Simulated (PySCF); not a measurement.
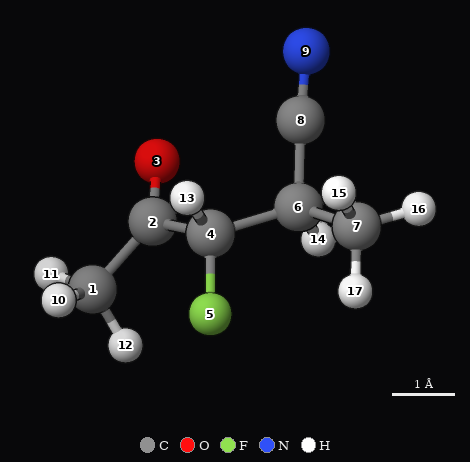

Figure 1. The structure (ball-and-stick view, seen at a tilt; atoms are numbered from 1 in the order of the input). Bond lengths as drawn: C–C 1.45 to 1.54 Å, C–F 1.38 Å, C–H 1.09 to 1.10 Å, C–N 1.14 Å and C–O 1.20 Å.

**NMR shielding calculation of C6H8FNO**

System: C6H8FNO, SMILES CC(=O)[C@@H](F)[C@H](C)C#N.
Method: GIAO LDA/def2-SVP NMR shielding, non-relativistic, gas phase (PySCF 2.14.0).

The geometry comes from this level: GFN2-xTB. Figures and captions count atoms from 1; the log counts them from 0 in places.

The input
```
{"job": {"xc": "LDA", "basis": "def2-SVP", "kind": "nmr", "pop": false}, "charge": 0, "multiplicity": 1}
C     -2.599762    -0.681567    -0.193945
C     -1.485842     0.318783    -0.225663
O     -1.558038     1.406302    -0.730882
C     -0.190392    -0.137562     0.458018
F     -0.199584    -1.504190     0.632162
C      1.058392     0.270710    -0.342968
C      2.333313    -0.297036     0.292181
C      1.160073     1.714650    -0.389057
N      1.326427     2.844363    -0.393763
H     -2.787849    -0.993471     0.831460
H     -3.496975    -0.252433    -0.630031
H     -2.302795    -1.567911    -0.752946
H     -0.152944     0.302933     1.465554
H      0.955735    -0.103797    -1.369007
H      2.464375     0.096181     1.298417
H      3.200667    -0.022674    -0.303091
H      2.268202    -1.381250     0.343651
```

The first line tells a small driver script what to run in PySCF; the rest is the geometry in Å.

Run on 1 CPU thread, shared host.

Command:
```bash
OMP_NUM_THREADS=1 python <driver script> task.json out
```

What the program printed
```
coarse grid: 14712 points
cycle   1  E = -458.8172386639  dE =  1.024e+00  |g| = 1.025e+00  |ddm| = 4.657e+00
cycle   2  E = -457.4802969837  dE =  1.337e+00  |g| = 2.672e+00  |ddm| = 5.867e+00
cycle   3  E = -458.9931484489  dE = -1.513e+00  |g| = 4.434e-01  |ddm| = 4.818e+00
cycle   4  E = -459.0350371361  dE = -4.189e-02  |g| = 1.581e-01  |ddm| = 6.148e-01
cycle   5  E = -459.0368778904  dE = -1.841e-03  |g| = 1.290e-01  |ddm| = 2.232e-01
cycle   6  E = -459.0402430855  dE = -3.365e-03  |g| = 3.341e-02  |ddm| = 1.117e-01
cycle   7  E = -459.0404662019  dE = -2.231e-04  |g| = 9.105e-03  |ddm| = 4.989e-02
cycle   8  E = -459.0404824809  dE = -1.628e-05  |g| = 2.230e-03  |ddm| = 1.561e-02
cycle   9  E = -459.0404835467  dE = -1.066e-06  |g| = 4.435e-04  |ddm| = 3.599e-03
final grid: 144032 points
cycle  10  E = -459.1388222944  dE = -6.584e-05  |g| = 4.327e-03  |ddm| = 5.973e-02
cycle  11  E = -459.1388158329  dE =  6.461e-06  |g| = 6.778e-03  |ddm| = 1.030e-02
cycle  12  E = -459.1388261923  dE = -1.036e-05  |g| = 2.051e-03  |ddm| = 7.658e-03
cycle  13  E = -459.1388270427  dE = -8.503e-07  |g| = 4.783e-04  |ddm| = 2.408e-03
cycle  14  E = -459.1388270760  dE = -3.326e-08  |g| = 2.508e-04  |ddm| = 7.508e-04
cycle  15  E = -459.1388270862  dE = -1.026e-08  |g| = 1.146e-04  |ddm| = 3.036e-04
cycle  16  E = -459.1388270888  dE = -2.602e-09  |g| = 2.817e-05  |ddm| = 1.265e-04
cycle  17  E = -459.1388270890  dE = -1.459e-10  |g| = 8.658e-06  |ddm| = 4.850e-05
```

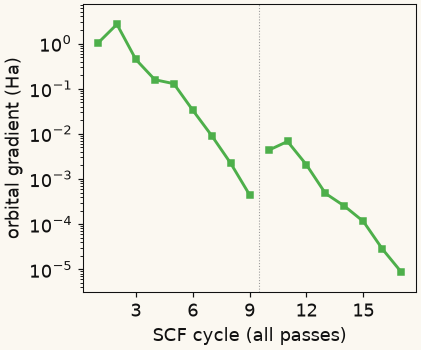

Figure 2. Convergence of the self-consistent field: orbital gradient against the SCF cycle. The dotted line marks the change from a coarse to the final integration grid. The first 9 cycles use a coarse grid, the final grid takes over at cycle 10, and the field converges after 17 cycles in all.

```
converged SCF energy = -459.1388270890

GIAO shielding tensors (ppm)
atom      isotropic    diamagn.    paramagn.     s11        s22        s33       span
  0 C      166.188     253.794     -87.607    143.264    159.515    195.784     52.521
  1 C      -14.443     257.568    -272.011    -81.425    -56.538     94.634    176.059
  2 O     -298.193     395.468    -693.661   -899.835   -347.258    352.515   1252.350
  3 C       92.764     255.677    -162.913     67.125     90.060    121.107     53.982
  4 F      386.568     470.550     -83.982    346.699    382.807    430.198     83.499
  5 C      164.644     253.686     -89.043    149.573    168.327    176.031     26.457
  6 C      177.023     244.259     -67.236    168.551    169.015    193.503     24.953
  7 C       81.539     273.559    -192.020    -29.577    -15.730    289.924    319.501
  8 N      -12.796     329.352    -342.148   -172.255   -146.606    280.473    452.728
  9 H       28.821      30.169      -1.348     25.193     28.872     32.397      7.204
 10 H       29.564      27.713       1.851     26.524     27.474     34.694      8.170
 11 H       28.733      31.275      -2.541     24.856     29.433     31.910      7.054
 12 H       26.681      34.114      -7.433     23.545     27.284     29.213      5.668
 13 H       28.943      32.582      -3.638     26.946     27.089     32.795      5.850
 14 H       30.358      29.623       0.734     27.109     28.192     35.771      8.662
 15 H       30.038      26.778       3.260     25.902     27.839     36.374     10.472
 16 H       29.907      29.725       0.183     24.731     29.141     35.849     11.118
```

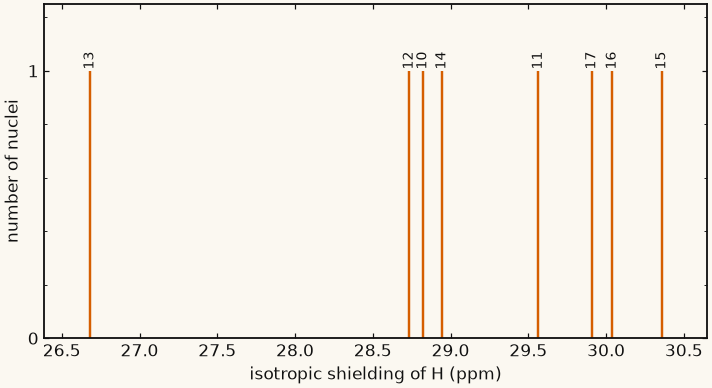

Figure 3. Isotropic shieldings of the hydrogen nuclei in this fixed geometry, labelled by atom number; shielding grows to the right, so chemical shift grows to the left. The least shielded is H13 (26.7 ppm), the most shielded H15 (30.4 ppm).

Results in brief

| quantity | value |
| --- | --- |
| outcome | converged |
| total energy | −459.138827 hartree |
| HOMO | −6.12 eV |
| LUMO | −2.33 eV |
| dipole moment | 4.67 D |
| isotropic shielding, C | −14.4 to 177.0 ppm |
| isotropic shielding, O | −298.2 ppm |
| isotropic shielding, F | 386.6 ppm |
| isotropic shielding, N | −12.8 ppm |
| isotropic shielding, H | 26.7 to 30.4 ppm |
| wall time | 36 s |
| peak memory | 0.72 GiB |

Hardware used: one thread of Intel Xeon Platinum 8259CL. The machine was shared with other jobs.
